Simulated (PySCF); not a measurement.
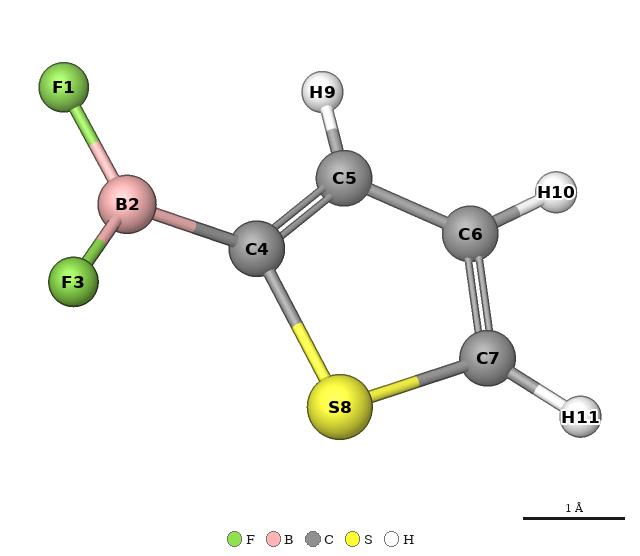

The view is orthographic, and the bar gives the scale. Geometry: a frame of a GFN2-xTB molecular-dynamics simulation, not a minimum.

Write Cartesian coordinates in Å in the frame of the picture: x to the right, y up, z towards the viewer, origin at the mean of the atomic positions.

```xyz
11
C4H3BF2S
F   -2.63   1.57   0.75
B   -2.00   0.41   0.94
F   -2.53  -0.36   1.93
C   -0.72  -0.03   0.15
C    0.15   0.67  -0.64
C    1.40   0.12  -0.86
C    1.57  -1.12  -0.27
S    0.10  -1.60   0.61
H   -0.07   1.52  -1.14
H    2.25   0.53  -1.40
H    2.49  -1.70  -0.07
```

Run time: the PBE0/pcSseg-1 NMR shielding run behind this (11 atoms in its input) took 40 s of wall time on one thread (processor not recorded).
